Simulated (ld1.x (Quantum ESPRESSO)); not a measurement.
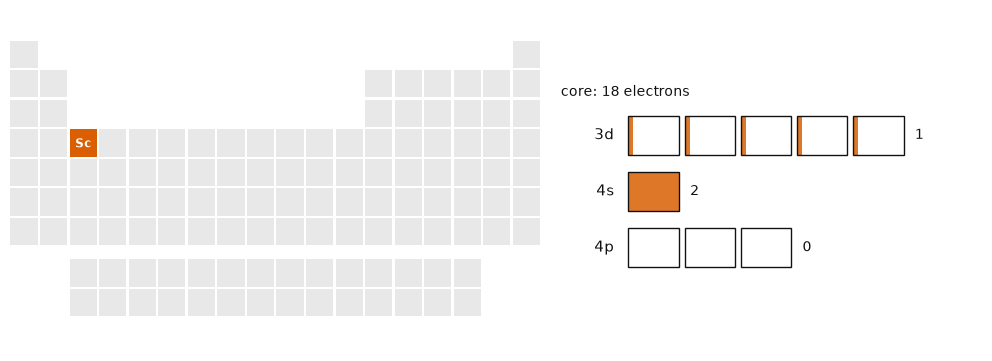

Left, the place of scandium in the periodic table; right, the valence shells of the reference configuration: a box for each of the 2l + 1 orbitals, shaded by the share of the shell that is filled, with the electron count at the right.

## Pseudopotential generation for Sc (part 1 of 2)

System: scandium (Sc, Z = 21), core [Ar], reference valence 3d1 4s2 4p0, valence charge 3.
Method: TM potential, PBE, fully relativistic, made with ld1.x (Quantum ESPRESSO) 7.5.

Input:
```
 &input
   title='Sc', zed=21., rel=2, dft='PBE', iswitch=3,
   config='[Ar] 3d1 4s2 4p0', rel_dist='average',
   nld=5, rlderiv=3.85, eminld=-2.0, emaxld=5.0, deld=0.02
 /
 &inputp
   pseudotype=2, tm=.true., lloc=2,
   nlcc=.false.,
   file_pseudopw='Sc.UPF', file_wfcaegen='ae.wfc', file_wfcncgen='nc.wfc', file_beta='beta', file_chi='chi'
 /
3
4S  1  0   2.00   0.00  3.00  3.00  0.0
4P  2  1   0.00   0.00  3.55  3.55  0.0
3D  3  2   1.00   0.00  2.30  2.30  0.0
 &test
   configts(1)='3d1 4s2 4p0'
 /
```

Input of the test run:
```
 &input
   title='Sc', zed=21., rel=2, dft='PBE', iswitch=2,
   config='[Ar] 3d1 4s2 4p0', rel_dist='average'
 /
 &test
   file_pseudo='Sc.UPF', nconf=8,
   configts(1)='3d1 4s2 4p0',
   configts(2)='3d1 4s1 4p0',
   configts(3)='3d1 4s0 4p0',
   configts(4)='3d1 4s1.5 4p0',
   configts(5)='3d0 4s2 4p1',
   configts(6)='3d2 4s1 4p0',
   configts(7)='3d1.5 4s1.5 4p0',
   configts(8)='3d1 4s0 4p2'
 /
```

Run as:
```bash
ld1.x < Sc.in > Sc.out
```

The program's output:
```
     Program LD1 v.7.5
     --------------------------- All-electron run ----------------------------

     Sc
     dirac relativistic calculation

     atomic number is 21.00
     dft =PBE   lsd =0 sic =0 latt =0  beta=0.20 tr2=1.0E-14
     Exchange-correlation= PBE
                           (   1   4   3   4   0   0   0)
     mesh =1173 r(mesh) = 100.03074 a.u. xmin = -7.00 dx = 0.01250
     1 Ry =  13.60569312 eV, c = 137.03599908

     n l j   nl                  e(Ry)          e(Ha)          e(eV)
     Spin orbit split results
     1 0 0.5 1S 1( 2.00)      -323.1435      -161.5717     -4396.5909
     2 0 0.5 2S 1( 2.00)       -34.8555       -17.4278      -474.2333
     2 1 0.5 2P 1( 2.00)       -28.7572       -14.3786      -391.2618
     2 1 1.5 2P 1( 4.00)       -28.4161       -14.2080      -386.6201
     3 0 0.5 3S 1( 2.00)        -4.0447        -2.0224       -55.0310
     3 1 0.5 3P 1( 2.00)        -2.4960        -1.2480       -33.9596
     3 1 1.5 3P 1( 4.00)        -2.4585        -1.2293       -33.4498
     3 2 1.5 3D 1( 0.40)        -0.2391        -0.1195        -3.2525
     3 2 2.5 3D 1( 0.60)        -0.2368        -0.1184        -3.2223
     4 0 0.5 4S 1( 2.00)        -0.3074        -0.1537        -4.1826
     4 1 0.5 4P 1( 0.00)        -0.1089        -0.0545        -1.4820
     4 1 1.5 4P 1( 0.00)        -0.1073        -0.0536        -1.4597
     Averaged results
     1 0     1S 1( 2.00)      -323.1435      -161.5717     -4396.5909
     2 0     2S 1( 2.00)       -34.8555       -17.4278      -474.2333
     2 1     2P 1( 6.00)       -28.5298       -14.2649      -388.1673
     3 0     3S 1( 2.00)        -4.0447        -2.0224       -55.0310
     3 1     3P 1( 6.00)        -2.4710        -1.2355       -33.6197
     3 2     3D 1( 1.00)        -0.2377        -0.1189        -3.2344
     4 0     4S 1( 2.00)        -0.3074        -0.1537        -4.1826
     4 1     4P 1( 0.00)        -0.1078        -0.0539        -1.4672

     final scf error:  9.4E-15 reached in  24 iterations

     Etot =   -1528.127735 Ry,    -764.063868 Ha,  -20791.237020 eV

     Ekin =    1541.558505 Ry,     770.779252 Ha,   20973.971946 eV
     Encl =   -3632.002768 Ry,   -1816.001384 Ha,  -49415.915088 eV
     Eh   =     640.098183 Ry,     320.049091 Ha,    8708.979445 eV
     Exc  =     -77.781655 Ry,     -38.890827 Ha,   -1058.273323 eV

     normalization and overlap integrals

     s(1S/1S) =  1.000000  <r> =   0.0730  <r2> =    0.0072  r(max) =   0.0476
     s(2S/2S) =  1.000000  <r> =   0.3433  <r2> =    0.1396  r(max) =   0.2845
     s(2P/2P) =  1.000000  <r> =   0.3059  <r2> =    0.1157  r(max) =   0.2300
     s(2P/2P) =  1.000000  <r> =   0.3085  <r2> =    0.1176  r(max) =   0.2329
     s(3S/3S) =  1.000000  <r> =   1.0748  <r2> =    1.3329  r(max) =   0.9213
     s(3P/3P) =  1.000000  <r> =   1.1632  <r2> =    1.5958  r(max) =   0.9685
     s(3P/3P) =  1.000000  <r> =   1.1712  <r2> =    1.6178  r(max) =   0.9685
     s(3D/3D) =  1.000000  <r> =   1.8645  <r2> =    4.7967  r(max) =   1.0974
     s(3D/3D) =  1.000000  <r> =   1.8714  <r2> =    4.8341  r(max) =   1.0974
     s(4S/4S) =  1.000000  <r> =   3.7209  <r2> =   15.9323  r(max) =   3.1361
     s(4P/4P) =  1.000000  <r> =   5.0461  <r2> =   29.8630  r(max) =   4.0268
     s(4P/4P) =  1.000000  <r> =   5.0777  <r2> =   30.2361  r(max) =   4.0268

     ------------------------ End of All-electron run ------------------------

     --------------------- Generating NC pseudopotential ---------------------

      Generating local pot.: lloc=2, j= 1.50, matching radius rcloc =   2.3000

      Generating local pot.: lloc=2, j= 2.50, matching radius rcloc =   2.3000

     Fully relativistic calculation: |psi|^2

     Wfc 4S LC norm =  0.99998043 SC norm =  0.00001839 missing  0.00000119

     Wfc 4P LC norm =  0.99998919 SC norm =  0.00001072 missing  0.00000009

     Wfc 4P LC norm =  0.99998931 SC norm =  0.00000858 missing  0.00000211

      Wfc   4S  rcut= 3.021  Using Troullier-Martins method

      Wfc   4P  rcut= 3.510  Using Troullier-Martins method

      Wfc   4P  rcut= 3.510  Using Troullier-Martins method

     ------------------- End of pseudopotential generation -------------------

     --------------------------- All-electron run ----------------------------

     Sc
     dirac relativistic calculation

     atomic number is 21.00
     dft =PBE   lsd =0 sic =0 latt =0  beta=0.20 tr2=1.0E-14
     Exchange-correlation= PBE
                           (   1   4   3   4   0   0   0)
     mesh =1173 r(mesh) = 100.03074 a.u. xmin = -7.00 dx = 0.01250
     1 Ry =  13.60569312 eV, c = 137.03599908

     n l j   nl                  e(Ry)          e(Ha)          e(eV)
     Spin orbit split results
     1 0 0.5 1S 1( 2.00)      -323.1435      -161.5717     -4396.5909
     2 0 0.5 2S 1( 2.00)       -34.8555       -17.4278      -474.2333
     2 1 0.5 2P 1( 2.00)       -28.7572       -14.3786      -391.2618
     2 1 1.5 2P 1( 4.00)       -28.4161       -14.2080      -386.6201
     3 0 0.5 3S 1( 2.00)        -4.0447        -2.0224       -55.0310
     3 1 0.5 3P 1( 2.00)        -2.4960        -1.2480       -33.9596
     3 1 1.5 3P 1( 4.00)        -2.4585        -1.2293       -33.4498
     3 2 1.5 3D 1( 0.40)        -0.2391        -0.1195        -3.2525
     3 2 2.5 3D 1( 0.60)        -0.2368        -0.1184        -3.2223
     4 0 0.5 4S 1( 2.00)        -0.3074        -0.1537        -4.1826
     4 1 0.5 4P 1( 0.00)        -0.1089        -0.0545        -1.4820
     4 1 1.5 4P 1( 0.00)        -0.1073        -0.0536        -1.4597
     Averaged results
     1 0     1S 1( 2.00)      -323.1435      -161.5717     -4396.5909
     2 0     2S 1( 2.00)       -34.8555       -17.4278      -474.2333
     2 1     2P 1( 6.00)       -28.5298       -14.2649      -388.1673
     3 0     3S 1( 2.00)        -4.0447        -2.0224       -55.0310
     3 1     3P 1( 6.00)        -2.4710        -1.2355       -33.6197
     3 2     3D 1( 1.00)        -0.2377        -0.1189        -3.2344
     4 0     4S 1( 2.00)        -0.3074        -0.1537        -4.1826
     4 1     4P 1( 0.00)        -0.1078        -0.0539        -1.4672

     final scf error:  9.4E-15 reached in  24 iterations

     Etot =   -1528.127735 Ry,    -764.063868 Ha,  -20791.237020 eV

     Ekin =    1541.558505 Ry,     770.779252 Ha,   20973.971946 eV
     Encl =   -3632.002768 Ry,   -1816.001384 Ha,  -49415.915088 eV
     Eh   =     640.098183 Ry,     320.049091 Ha,    8708.979445 eV
     Exc  =     -77.781655 Ry,     -38.890827 Ha,   -1058.273323 eV

     normalization and overlap integrals

     s(1S/1S) =  1.000000  <r> =   0.0730  <r2> =    0.0072  r(max) =   0.0476
     s(2S/2S) =  1.000000  <r> =   0.3433  <r2> =    0.1396  r(max) =   0.2845
     s(2P/2P) =  1.000000  <r> =   0.3059  <r2> =    0.1157  r(max) =   0.2300
     s(2P/2P) =  1.000000  <r> =   0.3085  <r2> =    0.1176  r(max) =   0.2329
     s(3S/3S) =  1.000000  <r> =   1.0748  <r2> =    1.3329  r(max) =   0.9213
     s(3P/3P) =  1.000000  <r> =   1.1632  <r2> =    1.5958  r(max) =   0.9685
     s(3P/3P) =  1.000000  <r> =   1.1712  <r2> =    1.6178  r(max) =   0.9685
     s(3D/3D) =  1.000000  <r> =   1.8645  <r2> =    4.7967  r(max) =   1.0974
     s(3D/3D) =  1.000000  <r> =   1.8714  <r2> =    4.8341  r(max) =   1.0974
     s(4S/4S) =  1.000000  <r> =   3.7209  <r2> =   15.9323  r(max) =   3.1361
     s(4P/4P) =  1.000000  <r> =   5.0461  <r2> =   29.8630  r(max) =   4.0268
     s(4P/4P) =  1.000000  <r> =   5.0777  <r2> =   30.2361  r(max) =   4.0268

     ------------------------ End of All-electron run ------------------------

     Computing logarithmic derivative in   3.85452
     Computing logarithmic derivative in   3.85452
     Computing the partial wave expansion
     R is outside the sphere for l=    0 j= 0.50
     R is outside the sphere for l=    1 j= 0.50
     R is outside the sphere for l=    1 j= 1.50
       no projector for channel:   2
       no projector for channel:   2

     ---------------------- Testing the pseudopotential ----------------------

     Sc
     dirac relativistic calculation

     atomic number is 21.00   valence charge is  3.00
     dft =PBE   lsd =0 sic =0 latt =0  beta=0.20 tr2=1.0E-14
     mesh =1173 r(mesh) = 100.03074 xmin = -7.00 dx = 0.01250

     n l  j  nl             e AE (Ry)       e PS (Ry)    De AE-PS (Ry)
     3 2 1.5 3D   1( 0.40)       -0.23906       -0.23772       -0.00134
     3 2 2.5 3D   1( 0.60)       -0.23683       -0.23772        0.00089
     1 0 0.5 4S   1( 2.00)       -0.30741       -0.30742        0.00000
     2 1 0.5 4P   1( 0.00)       -0.10893       -0.10893       -0.00000
     2 1 1.5 4P   1( 0.00)       -0.10729       -0.10729        0.00000

     eps = 8.9E-15  iter = 22

     Etot =   -1528.127735 Ry,    -764.063868 Ha,  -20791.237020 eV
     Etotps =    -3.163684 Ry,      -1.581842 Ha,     -43.044114 eV

     Ekin =       4.786553 Ry,       2.393276 Ha,      65.124369 eV
     Encl =     -10.004789 Ry,      -5.002395 Ha,    -136.122089 eV
     Ehrt =       2.628414 Ry,       1.314207 Ha,      35.761389 eV
     Ecxc =      -1.096584 Ry,      -0.548292 Ha,     -14.919785 eV
     Epseu=       0.522722 Ry,       0.261361 Ha,       7.112002 eV

     ---------------------- End of pseudopotential test ----------------------
```

Output of the test run (extracts):
```
     ---------------------- Testing the pseudopotential ----------------------

     Sc
     dirac relativistic calculation

     atomic number is 21.00   valence charge is  3.00
     dft =PBE   lsd =0 sic =0 latt =0  beta=0.20 tr2=1.0E-14
     mesh =1173 r(mesh) = 100.03074 xmin = -7.00 dx = 0.01250

     n l  j  nl             e AE (Ry)       e PS (Ry)    De AE-PS (Ry)
     3 2 1.5 3D   1( 0.40)       -0.23906       -0.23772       -0.00134
     3 2 2.5 3D   1( 0.60)       -0.23683       -0.23772        0.00089
     1 0 0.5 4S   1( 2.00)       -0.30741       -0.30742        0.00000
     2 1 0.5 4P   1( 0.00)       -0.10893       -0.10893       -0.00000
     2 1 1.5 4P   1( 0.00)       -0.10729       -0.10729        0.00000

     eps = 9.0E-15  iter = 22

     Etot =   -1528.127735 Ry,    -764.063868 Ha,  -20791.237020 eV
     Etotps =    -3.163684 Ry,      -1.581842 Ha,     -43.044114 eV

     Ekin =       4.786553 Ry,       2.393276 Ha,      65.124369 eV
     Encl =     -10.004789 Ry,      -5.002395 Ha,    -136.122089 eV
     Ehrt =       2.628414 Ry,       1.314207 Ha,      35.761389 eV
     Ecxc =      -1.096584 Ry,      -0.548292 Ha,     -14.919785 eV
     Epseu=       0.522722 Ry,       0.261361 Ha,       7.112002 eV

     ---------------------- End of pseudopotential test ----------------------

     ---------------------- Testing the pseudopotential ----------------------

     Sc
     dirac relativistic calculation

     atomic number is 21.00   valence charge is  3.00
     dft =PBE   lsd =0 sic =0 latt =0  beta=0.20 tr2=1.0E-14
     mesh =1173 r(mesh) = 100.03074 xmin = -7.00 dx = 0.01250

     n l  j  nl             e AE (Ry)       e PS (Ry)    De AE-PS (Ry)
     3 2 1.5 3D   1( 0.40)       -0.73411       -0.73455        0.00044
     3 2 2.5 3D   1( 0.60)       -0.73169       -0.73455        0.00286
     1 0 0.5 4S   1( 1.00)       -0.71491       -0.71209       -0.00282
     2 1 0.5 4P   1( 0.00)       -0.46639       -0.46547       -0.00092
     2 1 1.5 4P   1( 0.00)       -0.46359       -0.46273       -0.00086

     eps = 8.1E-15  iter = 38

     Etot =   -1527.620845 Ry,    -763.810423 Ha,  -20784.340426 eV
     Etotps =    -2.657413 Ry,      -1.328706 Ha,     -36.155941 eV
     dEtot_ae =       0.506890 Ry
     dEtot_ps =       0.506271 Ry,   Delta E=       0.000619 Ry

     Ekin =       5.023406 Ry,       2.511703 Ha,      68.346924 eV
     Encl =      -8.676265 Ry,      -4.338133 Ha,    -118.046602 eV
     Ehrt =       1.435717 Ry,       0.717859 Ha,      19.533931 eV
     Ecxc =      -0.791618 Ry,      -0.395809 Ha,     -10.770517 eV
     Epseu=       0.351347 Ry,       0.175674 Ha,       4.780323 eV

     ---------------------- End of pseudopotential test ----------------------

     ---------------------- Testing the pseudopotential ----------------------

     Sc
     dirac relativistic calculation

     atomic number is 21.00   valence charge is  3.00
     dft =PBE   lsd =0 sic =0 latt =0  beta=0.20 tr2=1.0E-14
     mesh =1173 r(mesh) = 100.03074 xmin = -7.00 dx = 0.01250

     n l  j  nl             e AE (Ry)       e PS (Ry)    De AE-PS (Ry)
     3 2 1.5 3D   1( 0.40)       -1.31816       -1.30594       -0.01222  !
     3 2 2.5 3D   1( 0.60)       -1.31551       -1.30594       -0.00957  !
     1 0 0.5 4S   1( 0.00)       -1.16781       -1.11926       -0.04856  !
     2 1 0.5 4P   1( 0.00)       -0.86638       -0.86638        0.00000
     2 1 1.5 4P   1( 0.00)       -0.86217       -1.05639        0.19422  !

     eps = 1.5E-15  iter = 13

     Etot =   -1526.682401 Ry,    -763.341201 Ha,  -20771.572251 eV
     Etotps =    -1.738754 Ry,      -0.869377 Ha,     -23.656956 eV
     dEtot_ae =       1.445334 Ry
     dEtot_ps =       1.424930 Ry,   Delta E=       0.020404 Ry

     Ekin =       5.253535 Ry,       2.626767 Ha,      71.477980 eV
     Encl =      -7.052086 Ry,      -3.526043 Ha,     -95.948523 eV
     Ehrt =       0.574292 Ry,       0.287146 Ha,       7.813646 eV
     Ecxc =      -0.514495 Ry,      -0.257247 Ha,      -7.000060 eV

     ---------------------- End of pseudopotential test ----------------------

     ---------------------- Testing the pseudopotential ----------------------

     Sc
     dirac relativistic calculation

     atomic number is 21.00   valence charge is  3.00
     dft =PBE   lsd =0 sic =0 latt =0  beta=0.20 tr2=1.0E-14
     mesh =1173 r(mesh) = 100.03074 xmin = -7.00 dx = 0.01250

     n l  j  nl             e AE (Ry)       e PS (Ry)    De AE-PS (Ry)
     3 2 1.5 3D   1( 0.40)       -0.47442       -0.47410       -0.00032
     3 2 2.5 3D   1( 0.60)       -0.47210       -0.47410        0.00200
     1 0 0.5 4S   1( 1.50)       -0.50477       -0.50450       -0.00027
     2 1 0.5 4P   1( 0.00)       -0.28048       -0.28075        0.00027
     2 1 1.5 4P   1( 0.00)       -0.27826       -0.27853        0.00028

     eps = 8.6E-15  iter = 17

     Etot =   -1527.925307 Ry,    -763.962654 Ha,  -20788.482842 eV
     Etotps =    -2.961288 Ry,      -1.480644 Ha,     -40.290373 eV
     dEtot_ae =       0.202428 Ry
     dEtot_ps =       0.202396 Ry,   Delta E=       0.000032 Ry

     Ekin =       4.910790 Ry,       2.455395 Ha,      66.814709 eV
     Encl =      -9.382682 Ry,      -4.691341 Ha,    -127.657885 eV
     Ehrt =       2.002378 Ry,       1.001189 Ha,      27.243734 eV
     Ecxc =      -0.946297 Ry,      -0.473148 Ha,     -12.875024 eV
     Epseu=       0.454522 Ry,       0.227261 Ha,       6.184093 eV

     ---------------------- End of pseudopotential test ----------------------

     ---------------------- Testing the pseudopotential ----------------------

     Sc
     dirac relativistic calculation

     atomic number is 21.00   valence charge is  3.00
     dft =PBE   lsd =0 sic =0 latt =0  beta=0.20 tr2=1.0E-14
     mesh =1173 r(mesh) = 100.03074 xmin = -7.00 dx = 0.01250

     n l  j  nl             e AE (Ry)       e PS (Ry)    De AE-PS (Ry)
     3 2 1.5 3D   1( 0.00)       -0.58302       -0.39008       -0.19294  !
     3 2 2.5 3D   1( 0.00)       -0.58010       -0.39008       -0.19002  !
     1 0 0.5 4S   1( 2.00)       -0.42999       -0.42689       -0.00310
     2 1 0.5 4P   1( 0.33)       -0.18675       -0.18388       -0.00287
     2 1 1.5 4P   1( 0.67)       -0.18424       -0.18130       -0.00293

     eps = 7.8E-16  iter = 17

     Etot =   -1527.873154 Ry,    -763.936577 Ha,  -20787.773268 eV
     Etotps =    -2.950424 Ry,      -1.475212 Ha,     -40.142559 eV
     dEtot_ae =       0.254581 Ry
     dEtot_ps =       0.213260 Ry,   Delta E=       0.041321 Ry

     Ekin =       0.758897 Ry,       0.379449 Ha,      10.325324 eV
     Encl =      -5.806487 Ry,      -2.903243 Ha,     -79.001277 eV
     Ehrt =       2.187439 Ry,       1.093720 Ha,      29.761624 eV
     Ecxc =      -0.940090 Ry,      -0.470045 Ha,     -12.790570 eV
     Epseu=       0.849816 Ry,       0.424908 Ha,      11.562340 eV

     ---------------------- End of pseudopotential test ----------------------

     ---------------------- Testing the pseudopotential ----------------------

     Sc
     dirac relativistic calculation

     atomic number is 21.00   valence charge is  3.00
     dft =PBE   lsd =0 sic =0 latt =0  beta=0.20 tr2=1.0E-14
     mesh =1173 r(mesh) = 100.03074 xmin = -7.00 dx = 0.01250

     n l  j  nl             e AE (Ry)       e PS (Ry)    De AE-PS (Ry)
     3 2 1.5 3D   1( 0.80)       -0.10139       -0.10063       -0.00076
     3 2 2.5 3D   1( 1.20)       -0.09970       -0.10063        0.00093
     1 0 0.5 4S   1( 1.00)       -0.26149       -0.25821       -0.00328
     2 1 0.5 4P   1( 0.00)       -0.08775       -0.08778        0.00003
     2 1 1.5 4P   1( 0.00)       -0.08652       -0.08663        0.00011

     eps = 9.6E-15  iter = 31

     Etot =   -1528.005160 Ry,    -764.002580 Ha,  -20789.569296 eV
     Etotps =    -3.044890 Ry,      -1.522445 Ha,     -41.427838 eV
     dEtot_ae =       0.122575 Ry
     dEtot_ps =       0.118794 Ry,   Delta E=       0.003781 Ry

     Ekin =       7.416629 Ry,       3.708314 Ha,     100.908376 eV
     Encl =     -12.376143 Ry,      -6.188071 Ha,    -168.385998 eV
     Ehrt =       2.938128 Ry,       1.469064 Ha,      39.975264 eV
     Ecxc =      -1.231501 Ry,      -0.615750 Ha,     -16.755424 eV
     Epseu=       0.207997 Ry,       0.103999 Ha,       2.829945 eV

     ---------------------- End of pseudopotential test ----------------------

     ---------------------- Testing the pseudopotential ----------------------

     Sc
     dirac relativistic calculation

     atomic number is 21.00   valence charge is  3.00
     dft =PBE   lsd =0 sic =0 latt =0  beta=0.20 tr2=1.0E-14
     mesh =1173 r(mesh) = 100.03074 xmin = -7.00 dx = 0.01250

     n l  j  nl             e AE (Ry)       e PS (Ry)    De AE-PS (Ry)
     3 2 1.5 3D   1( 0.60)       -0.15427       -0.15624        0.00196
     3 2 2.5 3D   1( 0.90)       -0.15234       -0.15624        0.00390
     1 0 0.5 4S   1( 1.50)       -0.27931       -0.27774       -0.00157
     2 1 0.5 4P   1( 0.00)       -0.09498       -0.09520        0.00022
     2 1 1.5 4P   1( 0.00)       -0.09358       -0.09385        0.00027

     eps = 8.5E-15  iter = 19

     Etot =   -1528.077783 Ry,    -764.038892 Ha,  -20790.557384 eV
     Etotps =    -3.115398 Ry,      -1.557699 Ha,     -42.387148 eV
     dEtot_ae =       0.049952 Ry
     dEtot_ps =       0.048286 Ry,   Delta E=       0.001666 Ry

     Ekin =       6.310611 Ry,       3.155306 Ha,      85.860242 eV
     Encl =     -11.400641 Ry,      -5.700321 Ha,    -155.113625 eV
     Ehrt =       2.801405 Ry,       1.400702 Ha,      38.115056 eV
     Ecxc =      -1.171134 Ry,      -0.585567 Ha,     -15.934089 eV
     Epseu=       0.344361 Ry,       0.172180 Ha,       4.685268 eV

     ---------------------- End of pseudopotential test ----------------------

     ---------------------- Testing the pseudopotential ----------------------

     Sc
     dirac relativistic calculation

     atomic number is 21.00   valence charge is  3.00
     dft =PBE   lsd =0 sic =0 latt =0  beta=0.20 tr2=1.0E-14
     mesh =1173 r(mesh) = 100.03074 xmin = -7.00 dx = 0.01250

     n l  j  nl             e AE (Ry)       e PS (Ry)    De AE-PS (Ry)
     3 2 1.5 3D   1( 0.40)       -0.39879       -0.40543        0.00665  !
     3 2 2.5 3D   1( 0.60)       -0.39637       -0.40543        0.00906  !
     1 0 0.5 4S   1( 0.00)       -0.40090       -0.39665       -0.00424
     2 1 0.5 4P   1( 0.67)       -0.18561       -0.18486       -0.00075
     2 1 1.5 4P   1( 1.33)       -0.18362       -0.18292       -0.00070

     eps = 4.3E-15  iter = 26

     Etot =   -1527.710728 Ry,    -763.855364 Ha,  -20785.563350 eV
     Etotps =    -2.749436 Ry,      -1.374718 Ha,     -37.407981 eV
     dEtot_ae =       0.417007 Ry
     dEtot_ps =       0.414248 Ry,   Delta E=       0.002759 Ry

     Ekin =       5.332965 Ry,       2.666483 Ha,      72.558688 eV
     Encl =      -9.560950 Ry,      -4.780475 Ha,    -130.083356 eV
     Ehrt =       2.256634 Ry,       1.128317 Ha,      30.703072 eV
     Ecxc =      -0.975670 Ry,      -0.487835 Ha,     -13.274664 eV
     Epseu=       0.197585 Ry,       0.098792 Ha,       2.688278 eV

     ---------------------- End of pseudopotential test ----------------------
```

(Continued in part 2.) Outcome of the run: generated, with a ghost state; no spin-orbit splitting in 3d.

Timing: the calculation behind this took 1.8 s of wall time on one thread (processor not recorded).
